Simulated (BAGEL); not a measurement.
**GeH3Br (GeBrH3) at HF/STO-3G (density fitting with qzvpp-jkfit)**

Aim: the electronic atomisation energy of GeH3Br (GeBrH3) at HF/STO-3G (density fitting with qzvpp-jkfit), from 4 runs. 

Program for the calculation: BAGEL 1.2.2.

20 further runs of the same task are left out: 5 that didn't finish, 15 set aside as unsound or not needed.

### 1 The system as given

GeH3Br has 5 atoms, charge 0, and is taken as a singlet. SMILES: `[H][Ge]([H])([H])[Br]`. The shape comes from GFN2-xTB, which is rough for such elements, and wasn't checked as a minimum.

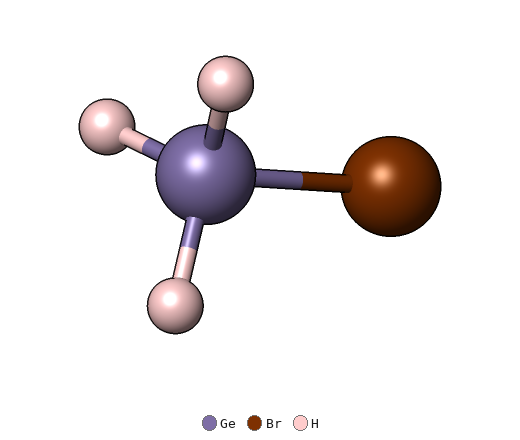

Viewed from a chosen angle; germanium purple, bromine brown, hydrogen pink.

### 2 A single-point energy at HF/STO-3G (density fitting with qzvpp-jkfit)

Input file calc.json:

```json
{ "bagel": [

{
  "title": "molecule",
  "basis": "sto-3g",
  "df_basis": "qzvpp-jkfit",
  "angstrom": "true",
  "geometry": [
    { "atom": "Ge", "xyz": [      -0.000710,       0.002030,      -0.184820 ] },
    { "atom": "Br", "xyz": [       0.012120,      -0.020250,       2.073140 ] },
    { "atom": "H", "xyz": [       1.427480,       0.010840,      -0.638550 ] },
    { "atom": "H", "xyz": [      -0.723430,       1.242790,      -0.613540 ] },
    { "atom": "H", "xyz": [      -0.715460,      -1.235420,      -0.636230 ] }
  ]
},

{ "title": "hf" },

{ "title": "print", "file": "orbitals.molden", "orbitals": "true" }

]}
```

Run with:

```bash
$ BAGEL_NUM_THREADS=1 BAGEL calc.json > calc.out
```

Log:

```text
* using 1 threads per process

  ===============================================================
  ===============================================================

  *** Geometry ***

  { "atom" : "Ge", "xyz" : [     -0.001342,      0.003836,     -0.349259 ] },
  { "atom" : "Br", "xyz" : [      0.022903,     -0.038267,      3.917667 ] },
  { "atom" : "H", "xyz" : [      2.697546,      0.020485,     -1.206685 ] },
  { "atom" : "H", "xyz" : [     -1.367085,      2.348533,     -1.159423 ] },
  { "atom" : "H", "xyz" : [     -1.352023,     -2.334605,     -1.202300 ] },

  Number of auxiliary basis functions:      586

  Since a DF basis is specified, we compute 2- and 3-index integrals:
    o Being stored without compression. Storage requirement is 0.007 GB

  Number of basis functions:       39
  Number of electrons      :       70

    * METHOD: MOLECULE                             0.64

  *** RHF ***

  === Nuclear Repulsion ===
   315.1753964763

      * DIIS with orbital gradients will be used.

  === RHF iteration (sto-3g) ===
      0      -4598.19817528          0.00479685           0.12
      1      -4598.22297875          0.00097154           0.12
      2      -4598.22408473          0.00023694           0.11
      3      -4598.22415916          0.00002941           0.11
      4      -4598.22416021          0.00000458           0.13
      5      -4598.22416024          0.00000070           0.12
      6      -4598.22416024          0.00000008           0.12
      7      -4598.22416024          0.00000001           0.12
    * SCF iteration converged.

    * Permanent dipole moment:
           (    0.004250,    -0.009241,     0.888404) a.u.

    * METHOD: HF                                   1.34

    * METHOD: PRINT                                0.01

  ===============================================================
```

Run time: 2.8 s. Hardware: 1 thread of AMD EPYC 7R43 (Zen 3), shared host; peak memory 0.081 GiB.

### 3 The Br atom at the same level

Input file hf.json:

```json
{ "bagel" : [

{
  "title" : "molecule",
  "basis" : "sto-3g",
  "df_basis" : "qzvpp-jkfit",
  "angstrom" : "true",
  "geometry" : [
    { "atom" : "Br", "xyz" : [    0.000000,    0.000000,    0.000000 ] }
  ]
},
{ "title" : "uhf", "nopen" : 1 },
{ "title" : "print", "file" : "orbitals.molden", "orbitals" : "true" }

]}
```

Run the same way, it converges to -2544.63677 Eh (log not shown).

### 4 The Ge atom, same level

Input file hf.json:

```json
{ "bagel" : [

{
  "title" : "molecule",
  "basis" : "sto-3g",
  "df_basis" : "qzvpp-jkfit",
  "angstrom" : true,
  "geometry" : [
    { "atom" : "Ge", "xyz" : [       0.000000,       0.000000,       0.000000 ] }
  ]
},

{
  "title" : "uhf",
  "nopen" : 2
},

{
  "title" : "print",
  "file" : "orbitals.molden",
  "orbitals" : true
}

]}
```

Run with:

```bash
$ BAGEL_NUM_THREADS=1 BAGEL hf.json > hf.out
```

Log:

```text
* using 1 threads per process

  ===============================================================
  ===============================================================

  *** Geometry ***

  { "atom" : "Ge", "xyz" : [      0.000000,      0.000000,      0.000000 ] },

  Number of auxiliary basis functions:      266

  Since a DF basis is specified, we compute 2- and 3-index integrals:
    o Being stored without compression. Storage requirement is 0.001 GB

  Number of basis functions:       18
  Number of electrons      :       32

    * METHOD: MOLECULE                             0.05

  *** Open-shell HF ***

  === Nuclear Repulsion ===
     0.0000000000

      * DIIS with orbital gradients will be used.

  === UHF iteration (sto-3g) ===
      0      -2051.63672457          0.00254440           0.01
      1      -2051.63676678          0.00024335           0.01
      2      -2051.63676717          0.00002366           0.01
      3      -2051.63676718          0.00000029           0.01
      4      -2051.63676718          0.00000000           0.01
    * SCF iteration converged.

    * S^2 (UHF) is 2.0000

    * Permanent dipole moment:
           (   -0.000000,    -0.000000,    -0.000000) a.u.

    * METHOD: UHF                                  0.09

    * METHOD: PRINT                                0.00

  ===============================================================
```

It took 0.65 s on 1 thread of AMD EPYC 7R43 (Zen 3), shared host; peak memory 0.079 GiB.

### 5 The H atom, same level

Input file input.json:

```json
{ "bagel" : [

{
  "title" : "molecule",
  "basis" : "sto-3g",
  "df_basis" : "qzvpp-jkfit",
  "angstrom" : true,
  "geometry" : [
    { "atom" : "H", "xyz" : [       0.000000,       0.000000,       0.000000 ] }
  ]
},

{
  "title" : "uhf",
  "charge" : 0,
  "nopen" : 1
},

{
  "title" : "print",
  "file" : "orbitals.molden",
  "orbitals" : true
}

]}
```

Run the same way, it converges to -0.46658 Eh (log not shown).

### 6 Results

At HF/STO-3G (density fitting with qzvpp-jkfit):

```
                     quantity           value
       molecule: total energy  -4598.22416 Eh
      molecule: dipole moment          2.26 D
        molecule: HOMO energy        -8.32 eV
        molecule: LUMO energy         9.12 eV
      molecule: HOMO–LUMO gap        17.44 eV
        Br atom: total energy  -2544.63677 Eh
       Br atom: dipole moment          0.00 D
                Br atom: ⟨S²⟩           0.750
        Ge atom: total energy  -2051.63677 Eh
       Ge atom: dipole moment          0.00 D
                Ge atom: ⟨S²⟩           2.000
         H atom: total energy     -0.46658 Eh
        H atom: dipole moment          0.00 D
                 H atom: ⟨S²⟩           0.750
electronic atomisation energy       14.990 eV
```

In words: Taking the molecule apart into free atoms costs 14.99 eV (1446 kJ/mol), before zero-point energy and without spin-orbit coupling. Hartree–Fock lacks the correlation of the bonding pairs, which as a rule makes this value much too low; in minimal bases other errors can mask that. In a minimal basis such a difference can be off by several eV, whatever the method.
